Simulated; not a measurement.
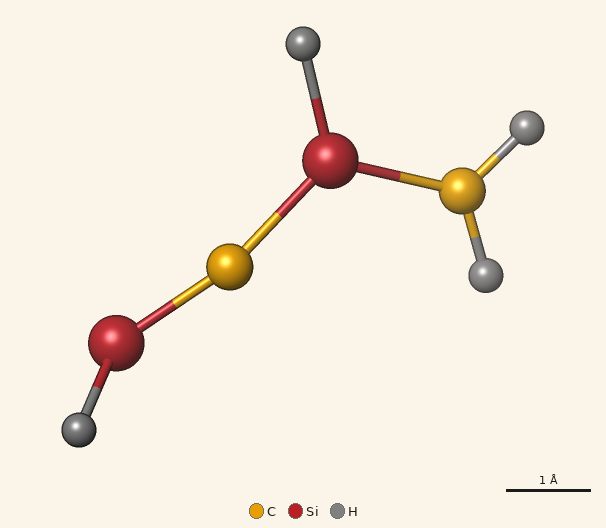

Every bond is drawn as one stick, whatever its order.

Computed geometry: PBE0-D4/def2-TZVP optimisation. No frequency run is at hand to confirm it as a minimum.

What does the picture show?

The molecule is C2H4Si2. The point group is C1. Coordination: 1 C trigonal planar; 1 Si trigonal planar; 1 C bent; 1 Si bent.

The parts below concern this one geometry. Atoms keep their numbers from picture to picture.

Charges

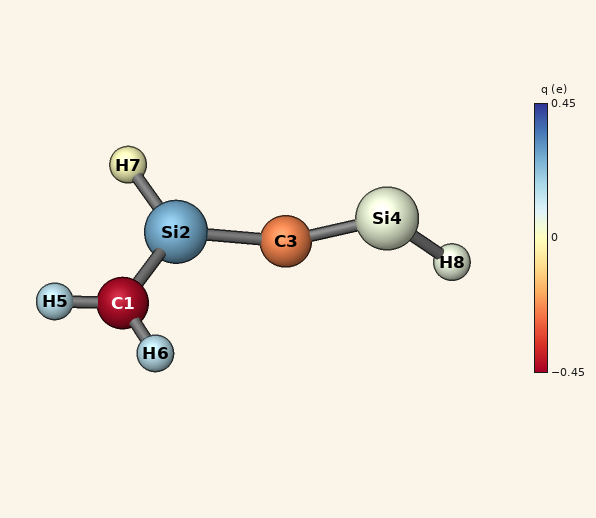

Atoms are coloured by their Mulliken charges. No frequency run is at hand to confirm it as a minimum. Properties computed with RKS PBE0-D4/def2-TZVP.

Question: Which atom carries the highest charge (most positive or least negative)?

Answer: Si2 (0.26 e).

Question: And the lowest?

Answer: C1 (−0.43 e).

Give the Mulliken charges atom by atom.

| atom | value (e) |
| --- | --- |
| C1 | −0.43 |
| Si2 | 0.26 |
| C3 | −0.23 |
| Si4 | 0.04 |
| H5 | 0.15 |
| H6 | 0.15 |
| H7 | 0.00 |
| H8 | 0.05 |

Dipole moment

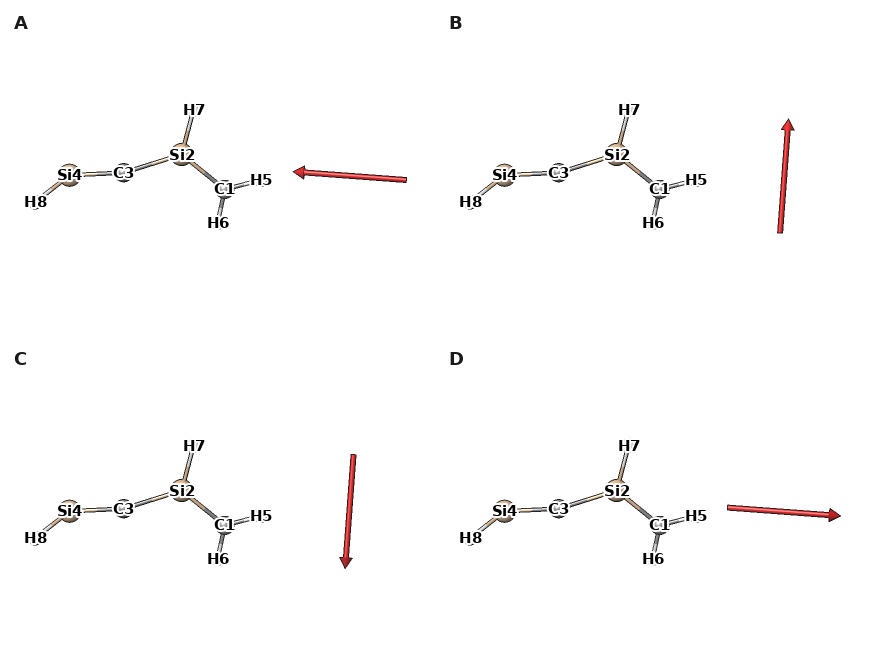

The same molecule four times, each with an arrow. No frequency run is at hand to confirm it as a minimum. Method: RKS PBE0-D4/def2-TZVP.

Question: Which arrow points along the dipole moment, from the negative to the positive end?

Answer: A. The dipole moment is 1.18 D; it points from the side of H5 to the side of H8 (the outermost atoms at the two ends).

Electronic properties

No frequency run is at hand to confirm it as a minimum. Properties computed with RKS PBE0-D4/def2-TZVPP.

Computed properties:

- HOMO energy (Kohn–Sham orbital): −6.38 eV
- LUMO energy (Kohn–Sham orbital): −3.59 eV
- HOMO–LUMO gap: 2.80 eV
- dispersion correction: −16.6 kJ/mol

Mulliken values depend strongly on the basis set and can even reverse the polarity of a bond.

Wall times with 8 atoms in the input: PBE0-D4/def2-TZVPP, 8.5 s; PBE0-D4/def2-TZVP, 84 s. They ran on 2 threads of AMD EPYC 7571. Launch command: `dft run in.yaml --threads 2 --pin off --events-out ev --progress --plain --max-ram 4352MiB`. This isn't a like-for-like benchmark. The hosts were shared with other jobs. The program was a development build.
